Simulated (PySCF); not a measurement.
C$_{7}$H$_{9}$NOSn (Sn(vinyl)3(NCO))

Input

```
{"job": {"kind": "uv", "xc": "B3LYP", "basis": "def2-SVPD", "ip": false, "nstates": 10}, "charge": 0, "multiplicity": 1}
Sn     0.256258     0.414049     0.163433
C     -0.135495     0.334571     2.257821
C     -0.902127    -0.615418     2.798119
H      0.302142     1.104545     2.904952
H     -1.364607    -1.406161     2.196867
H     -1.106141    -0.647645     3.875108
C      2.290739     0.100193    -0.383538
C      2.664567    -0.982881    -1.069044
H      3.041400     0.848403    -0.101764
H      1.946030    -1.752162    -1.373335
H      3.708815    -1.148586    -1.359453
C     -0.695708     2.035782    -0.836408
C     -1.628183     1.824988    -1.769177
H     -0.414493     3.062916    -0.574220
H     -1.938642     0.814923    -2.059469
H     -2.125869     2.654528    -2.285734
N     -0.684617    -1.223657    -0.606041
C     -1.327014    -2.222939    -0.757490
O     -1.949825    -3.202009    -0.936056
```

Run with:

```sh
OMP_NUM_THREADS=1 python probes_run.py task.json out
```

Geometry: PBE0-D3(BJ)/def2-SVP; core potentials replace the inner electrons of Sn.

All numbers below come from B3LYP/def2-SVPD, SCF density, gas phase, scalar-relativistic core potentials on the heavy atoms in PySCF 2.14.0.

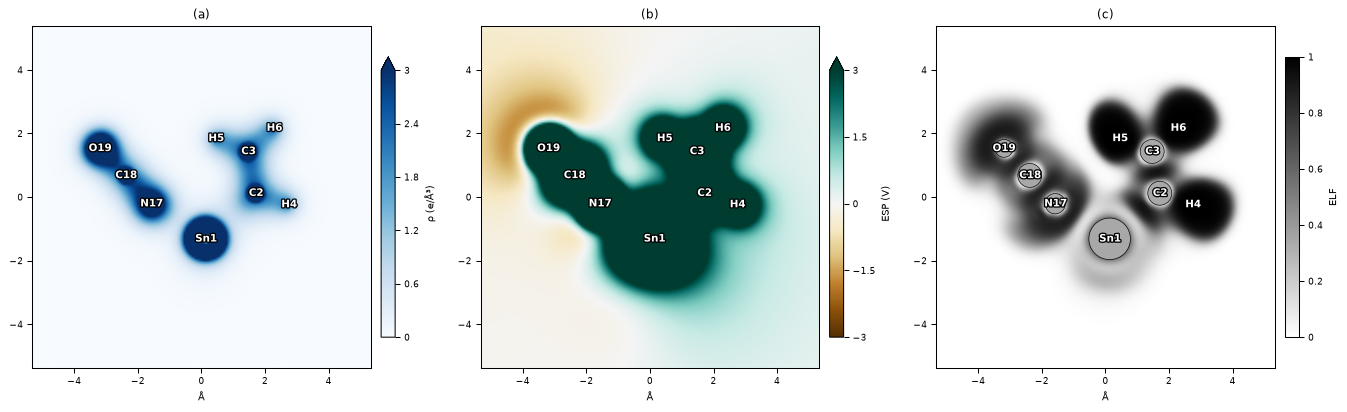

Figure 1. (a) electron density; (b) molecular electrostatic potential; (c) electron localisation function on the plane of atoms C2, C3 and H6. Grey discs cover the atomic cores in the ELF map.

Q: Describe what can be read from this map.

A: The plane passes through Sn, C, H, N and O nuclei.
C–O (1.17 Å): ρ at the midpoint is about 3.5 e/Å³; the ELF peaks at about 0.85 between the atoms (a short, multiple covalent bond).
C–N (1.20 Å): the density is about 3.1 e/Å³ at the midpoint; the ELF peaks at about 0.85 between the atoms; a short, multiple covalent bond.
C–C (1.33 Å): ρ is about 2.3 e/Å³ halfway; the ELF peaks at about 0.90 between the atoms; a multiple bond.
Sn–N (2.04 Å): ρ at the midpoint is about 0.65 e/Å³; the ELF peaks at about 0.85 in the valence shell of N, 0.6 Å from its nucleus, and drops to about 0.10 between the two atoms.
C–Sn (2.13 Å): ρ is about 0.71 e/Å³ halfway; the ELF peaks at about 0.95 in the valence shell of C, 0.7 Å from its nucleus, and drops to about 0.20 between the two atoms.
The ELF also peaks beside O19, away from the bonds: lone-pair regions.
In this plane, outside the dense part of the molecule, the potential is most negative (−1.6 V) near O19.

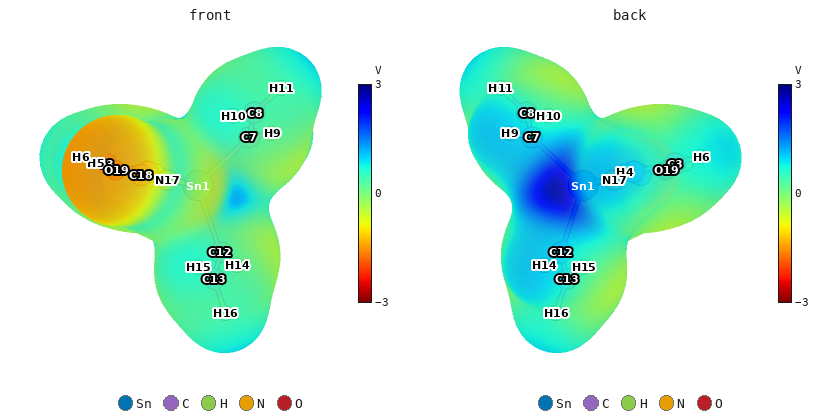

Figure 2. The molecular electrostatic potential painted on the density surface at 0.002 e/bohr³, seen from the front and from behind; the colour scale runs from red (negative) to blue (positive).

Q: Describe the electrostatic potential map.

A: The most negative region (about −1.5 V, or −35 kcal/mol for a unit charge) lies over O19, the most positive (about +2.6 V, or +60 kcal/mol for a unit charge) over Sn1. O19 is a likely acceptor of a hydrogen bond.

Q: What dipole moment does the calculation give?

A: Its dipole moment is 4.35 D.

Timing: the TDDFT B3LYP/def2-SVPD run behind this (19 atoms in its input) needed 4.8 min of wall time on one thread of AMD EPYC, with a peak memory of 1.4 GiB. The host was shared, so the time is rough.
